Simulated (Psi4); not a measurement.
Geometry relaxation, with input and output: C₂F₃ (part 1 of 3)

- system: C₂F₃, multiplicity 2, SMILES F[C]=C(F)F
- method: B3LYP/def2-SVP, UKS, dispersion D3(BJ) (Psi4 1.11)

The geometry comes from this level: PBE0-D4/def2-TZVP.

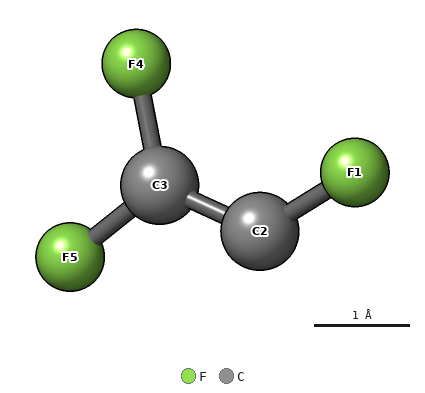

Figure 1. The input geometry (ball-and-stick view, seen at a tilt; atoms are numbered from 1 in the order of the input). Bond lengths as drawn: C–C 1.31 Å and C–F 1.30 to 1.32 Å.

## The input (c2f3.inp)
```
memory 1.6 GB

molecule mol {
  0 2
  F      0.577720    -1.033470     1.511080
  C      0.506940     0.038840     0.785720
  C     -0.126500     0.247860    -0.343200
  F     -0.848620    -0.650470    -0.980670
  F     -0.109540     1.397240    -0.972920
  units angstrom
}

set {
  basis        def2-SVP
  reference    uks
  geom_maxiter 60
}

optimize('b3lyp-d3bj')
```

Run on 1 thread of Intel Xeon (Granite Rapids), 64 GiB of memory available, shared host.

Launched with:
```bash
psi4 -n 1 c2f3.inp c2f3.out
```

## Output
```
Psi4 1.11 release

gradient() will perform analytic gradient computation.

   => Loading Basis Set <=

    Name: DEF2-SVP
    Role: ORBITAL
    Keyword: BASIS

   => B3LYP-D3(BJ): Empirical Dispersion <=

        s6 =       1.000000
        s8 =       1.988900
        a1 =       0.398100
        a2 =       4.421100

         ---------------------------------------------------------
                                   SCF
                              UKS Reference
                        1 Threads,   1525 MiB Core
         ---------------------------------------------------------

  ==> Geometry <==

    Molecular point group: c1
    Full point group: C1

    Geometry (in Angstrom), charge = 0, multiplicity = 2:

       Center              X                  Y                   Z               Mass
    ------------   -----------------  -----------------  -----------------  -----------------
         F            0.610591974973    -1.008697643716     1.549313661017    18.998403162730
         C            0.539811974973     0.063612356284     0.823953661017    12.000000000000
         C           -0.093628025027     0.272632356284    -0.304966338983    12.000000000000
         F           -0.815748025027    -0.625697643716    -0.942436338983    18.998403162730
         F           -0.076668025027     1.422012356284    -0.934686338983    18.998403162730

  Running in c1 symmetry.

  Rotational constants: A =      0.37935  B =      0.12631  C =      0.09476 [cm^-1]
  Rotational constants: A =  11372.63221  B =   3786.61686  C =   2840.76082 [MHz]
  Nuclear repulsion =  163.403943792540275

  Charge       = 0
  Multiplicity = 2
  Electrons    = 39
  Nalpha       = 20
  Nbeta        = 19

  ==> Algorithm <==

  SCF Algorithm Type is DF.
  DIIS enabled.
  MOM disabled.
  Fractional occupation disabled.
  Guess Type is SAD.
  Energy threshold   = 1.00e-08
  Density threshold  = 1.00e-08
  Integral threshold = 1.00e-12

  ==> Primary Basis <==

  Basis Set: DEF2-SVP
    Blend: DEF2-SVP
    Number of shells: 30
    Number of basis functions: 70
    Number of Cartesian functions: 75
    Spherical Harmonics?: true
    Max angular momentum: 2

  ==> DFT Potential <==

   => LibXC <=

    Version 7.1.2

   => Composite Functional: B3LYP-D3BJ2B <=

    B3LYP-d3bj2b Hyb-GGA Exchange-Correlation Functional

    Deriv               =              1
    GGA                 =           TRUE
    Meta                =          FALSE

    Exchange Hybrid     =           TRUE
    MP2 Hybrid          =          FALSE

   => Exchange Functionals <=

    0.0800   Slater exchange
    0.7200         Becke 88

   => Exact (HF) Exchange <=

    0.2000               HF

   => Correlation Functionals <=

    0.1900   Vosko, Wilk & Nusair (VWN5_RPA)
    0.8100   Lee, Yang & Parr

   => LibXC Density Thresholds  <==

    XC_HYB_GGA_XC_B3LYP:  1.00E-15

   => Molecular Quadrature <=

    Radial Scheme          =       TREUTLER
    Pruning Scheme         =           NONE
    Nuclear Scheme         =       TREUTLER

    Blocking Scheme        =         OCTREE
    BS radius alpha        =              1
    Pruning alpha          =              1
    Radial Points          =             75
    Spherical Points       =            302
    Total Points           =         107976
    Total Blocks           =            864
    Max Points             =            256
    Max Functions          =             68
    Weights Tolerance      =       1.00E-15

   => Loading Basis Set <=

    Name: (DEF2-SVP AUX)
    Role: JKFIT
    Keyword: DF_BASIS_SCF

  ==> Integral Setup <==

  DFHelper Memory: AOs need 0.016 GiB; user supplied 0.941 GiB.
  SCF_SUBTYPE=INCORE selected. In-core MEM_DF algorithm will be used.
  Using in-core AOs.

  ==> MemDFJK: Density-Fitted J/K Matrices <==

    J tasked:                   Yes
    K tasked:                   Yes
    wK tasked:                   No
    Memory [MiB]:               963
    Algorithm:                 Core
    Schwarz Cutoff:           1E-12
    Mask sparsity (%):       2.0816
    Fitting Condition:        1E-10

   => Auxiliary Basis Set <=

  Basis Set: (DEF2-SVP AUX)
    Blend: DEF2-UNIVERSAL-JKFIT
    Number of shells: 125
    Number of basis functions: 381
    Number of Cartesian functions: 457
    Spherical Harmonics?: true
    Max angular momentum: 4

  Cached 100.0% of DFT collocation blocks in 0.176 [GiB].

  Minimum eigenvalue in the overlap matrix is 2.3756787817E-03.
  Reciprocal condition number of the overlap matrix is 5.8847261427E-04.
    Using symmetric orthogonalization.

  ==> Pre-Iterations <==

  SCF Guess: Superposition of Atomic Densities via on-the-fly atomic UHF (no occupation information).

   -------------------------
    Irrep   Nso     Nmo
   -------------------------
     A         70      70
   -------------------------
    Total      70      70
   -------------------------

  ==> Iterations <==

                           Total Energy        Delta E     RMS |[F,P]|

   @DF-UKS iter SAD:  -375.13485029439124   -3.75135e+02   0.00000e+00
   @DF-UKS iter   1:  -375.24625448554531   -1.11404e-01   5.26839e-03 ADIIS/DIIS
   @DF-UKS iter   2:  -375.27402219065539   -2.77677e-02   4.22782e-03 ADIIS/DIIS
   @DF-UKS iter   3:  -375.30455061804838   -3.05284e-02   1.17601e-03 ADIIS/DIIS
   @DF-UKS iter   4:  -375.30709608818290   -2.54547e-03   2.65866e-04 ADIIS/DIIS
   @DF-UKS iter   5:  -375.30726953031660   -1.73442e-04   1.02442e-04 ADIIS/DIIS
   @DF-UKS iter   6:  -375.30730635057824   -3.68203e-05   6.94761e-05 DIIS
   @DF-UKS iter   7:  -375.30732954342648   -2.31928e-05   2.00698e-05 DIIS
   @DF-UKS iter   8:  -375.30733824032387   -8.69690e-06   1.40119e-05 DIIS
   @DF-UKS iter   9:  -375.30733904689430   -8.06570e-07   5.14506e-06 DIIS
   @DF-UKS iter  10:  -375.30733925745255   -2.10558e-07   1.01590e-06 DIIS
   @DF-UKS iter  11:  -375.30733926278401   -5.33146e-09   1.77777e-07 DIIS
   @DF-UKS iter  12:  -375.30733926288951   -1.05501e-10   1.13639e-07 DIIS
   @DF-UKS iter  13:  -375.30733926290952   -2.00089e-11   4.02056e-08 DIIS
   @DF-UKS iter  14:  -375.30733926291225   -2.72848e-12   5.91550e-09 DIIS
  Energy and wave function converged.

  ==> Post-Iterations <==

   Electrons on quadrature grid:
      Nalpha   =   20.0000020196 ; deviation = 2.020e-06
      Nbeta    =   19.0000018858 ; deviation = 1.886e-06
      Ntotal   =   39.0000039054 ; deviation = 3.905e-06

   @Spin Contamination Metric:   1.000214311E-02
   @S^2 Expected:                7.500000000E-01
   @S^2 Observed:                7.600021431E-01
   @S   Expected:                5.000000000E-01
   @S   Observed:                5.000000000E-01

    Orbital Energies [Eh]
    ---------------------

    Alpha Occupied:

       1A    -24.762429     2A    -24.741564     3A    -24.739300
       4A    -10.370495     5A    -10.310602     6A     -1.291220
       7A     -1.276009     8A     -1.228710     9A     -0.801357
      10A     -0.654917    11A     -0.613342    12A     -0.598677
      13A     -0.549429    14A     -0.522111    15A     -0.510201
      16A     -0.474077    17A     -0.461026    18A     -0.444390
      19A     -0.308010    20A     -0.275934

    Alpha Virtual:

      21A      0.018533    22A      0.069072    23A      0.130649
      24A      0.309013    25A      0.363166    26A      0.383396
      27A      0.426570    28A      0.429042    29A      0.462019
      30A      0.504523    31A      0.530506    32A      0.543078
      33A      0.727398    34A      1.069784    35A      1.082739
      36A      1.106754    37A      1.136827    38A      1.150534
      39A      1.255819    40A      1.258300    41A      1.325270
      42A      1.364413    43A      1.430164    44A      1.514537
      45A      1.548167    46A      1.728376    47A      1.743607
      48A      1.751606    49A      1.787401    50A      1.876260
      51A      1.885676    52A      2.015885    53A      2.179799
      54A      2.433303    55A      2.459385    56A      3.010283
      57A      3.011130    58A      3.019029    59A      3.021001
      60A      3.032299    61A      3.055510    62A      3.156862
      63A      3.240520    64A      3.321948    65A      3.355036
      66A      3.390595    67A      3.641889    68A      3.758692
      69A      3.807782    70A      3.980086

    Beta Occupied:

       1A    -24.757203     2A    -24.740440     3A    -24.739571
       4A    -10.370433     5A    -10.293500     6A     -1.289679
       7A     -1.265358     8A     -1.227401     9A     -0.782868
      10A     -0.648769    11A     -0.605974    12A     -0.588996
      13A     -0.549265    14A     -0.504278    15A     -0.492239
      16A     -0.466291    17A     -0.462704    18A     -0.442696
      19A     -0.264634

    Beta Virtual:

      20A     -0.136105    21A      0.033575    22A      0.083825
      23A      0.130438    24A      0.327852    25A      0.373132
      26A      0.406019    27A      0.434006    28A      0.448945
      29A      0.480789    30A      0.511015    31A      0.538171
      32A      0.562578    33A      0.742127    34A      1.073771
      35A      1.083493    36A      1.107060    37A      1.146143
      38A      1.153200    39A      1.266452    40A      1.267986
      41A      1.326707    42A      1.367703    43A      1.440022
      44A      1.529415    45A      1.578225    46A      1.740426
      47A      1.756098    48A      1.780240    49A      1.807169
      50A      1.882634    51A      1.892794    52A      2.033248
      53A      2.197135    54A      2.445993    55A      2.488564
      56A      3.010985    57A      3.015937    58A      3.025801
      59A      3.026759    60A      3.035369    61A      3.056770
      62A      3.163151    63A      3.242359    64A      3.323286
      65A      3.371123    66A      3.394856    67A      3.646401
      68A      3.764012    69A      3.811340    70A      3.988282

    Final Occupation by Irrep:
              A
    DOCC [    19 ]
    SOCC [     1 ]
    NA   [    20 ]
    NB   [    19 ]

  @DF-UKS Final Energy:  -375.30733926291225

   => Energetics <=

    Nuclear Repulsion Energy =            163.4039437925402751
    One-Electron Energy =                -843.5320673516612260
    Two-Electron Energy =                 338.9107760017849387
    DFT Exchange-Correlation Energy =     -34.0861228450194176
    Empirical Dispersion Energy =          -0.0038688605568704
    VV10 Nonlocal Energy =                  0.0000000000000000
    Total Energy =                       -375.3073392629122509

  UHF NO Occupations:
  HONO-2 :   18  A 1.9994536
  HONO-1 :   19  A 1.9958047
  HONO-0 :   20  A 1.0000000
  LUNO+0 :   21  A 0.0041953
  LUNO+1 :   22  A 0.0005464
  LUNO+2 :   23  A 0.0001521
  LUNO+3 :   24  A 0.0000613

Computation Completed

Properties will be evaluated at   0.000000,   0.000000,   0.000000 [a0]

Properties computed using the SCF density matrix

 Multipole Moments:

 ------------------------------------------------------------------------------------
     Multipole            Electronic (a.u.)      Nuclear  (a.u.)        Total (a.u.)
 ------------------------------------------------------------------------------------

 L = 1.  Multiply by 2.5417464519 to convert [e a0] to [Debye]
 Dipole X            :         -0.2064105            0.2658599            0.0594495
 Dipole Y            :         -0.2174860            0.2003523           -0.0171337
 Dipole Z            :         -0.2047346            0.3092400            0.1045055
 Magnitude           :                                                    0.1214463

 ------------------------------------------------------------------------------------

	total time  =          6 seconds =       0.10 minutes

         ------------------------------------------------------------
                                   SCF GRAD
         ------------------------------------------------------------

  ==> Geometry <==

    Molecular point group: c1
    Full point group: C1

    Geometry (in Angstrom), charge = 0, multiplicity = 2:

       Center              X                  Y                   Z               Mass
    ------------   -----------------  -----------------  -----------------  -----------------
         F            0.610591974973    -1.008697643716     1.549313661017    18.998403162730
         C            0.539811974973     0.063612356284     0.823953661017    12.000000000000
         C           -0.093628025027     0.272632356284    -0.304966338983    12.000000000000
         F           -0.815748025027    -0.625697643716    -0.942436338983    18.998403162730
         F           -0.076668025027     1.422012356284    -0.934686338983    18.998403162730

  Nuclear repulsion =  163.403943792540275

  ==> Basis Set <==

  Basis Set: DEF2-SVP
    Blend: DEF2-SVP
    Number of shells: 30
    Number of basis functions: 70
    Number of Cartesian functions: 75
    Spherical Harmonics?: true
    Max angular momentum: 2

  ==> DFJKGrad: Density-Fitted SCF Gradients <==

    Gradient:                    1
    J tasked:                  Yes
    K tasked:                  Yes
    wK tasked:                  No
    Integrals threads:           1
    Memory [MiB]:             1144
    Schwarz Cutoff:          1E-12
    Fitting Condition:       1E-10

   => Auxiliary Basis Set <=

  Basis Set: (DEF2-SVP AUX)
    Blend: DEF2-UNIVERSAL-JKFIT
    Number of shells: 125
    Number of basis functions: 381
    Number of Cartesian functions: 457
    Spherical Harmonics?: true
    Max angular momentum: 4

   => Molecular Quadrature <=

    Radial Scheme          =       TREUTLER
    Pruning Scheme         =           NONE
    Nuclear Scheme         =       TREUTLER

    Blocking Scheme        =         OCTREE
    BS radius alpha        =              1
    Pruning alpha          =              1
    Radial Points          =             75
    Spherical Points       =            302
    Total Points           =         107976
    Total Blocks           =            864
    Max Points             =            256
    Max Functions          =             68
    Weights Tolerance      =       1.00E-15

  -Total Gradient:
     Atom            X                  Y                   Z
    ------   -----------------  -----------------  -----------------
       1       -0.000782810783     0.005062392367    -0.004142470701
       2       -0.006378658398    -0.001660784628    -0.009212510143
       3        0.003941495587    -0.002211343621     0.007545401345
       4        0.003519291430     0.004856263431     0.002834205720
       5       -0.000378968789    -0.005923382327     0.002778245301

	total time  =          1 seconds =       0.02 minutes

    			-----------------------------------------

    			 OPTKING 3.0: for geometry optimizations

    			        with contributions from

    			-----------------------------------------

	                            ===> Fragment 1 <==

	 Z (Atomic Numbers)          Masses                          Geom
	       9.000000            18.998403          1.15385161 -1.90616229  2.92777850
	       6.000000            12.000000          1.02009679  0.12020993  1.55704676
	       6.000000            12.000000         -0.17693132  0.51520049 -0.57630286
	       9.000000            18.998403         -1.54154035 -1.18239718 -1.78094657
	       9.000000            18.998403         -0.14488157  2.68721390 -1.76630119
```

Cost: the Psi4 run behind this (5 atoms in its input) took 15 s on one thread of Intel Xeon 6975P-C (Granite Rapids). The machine was shared, so the time is rough.
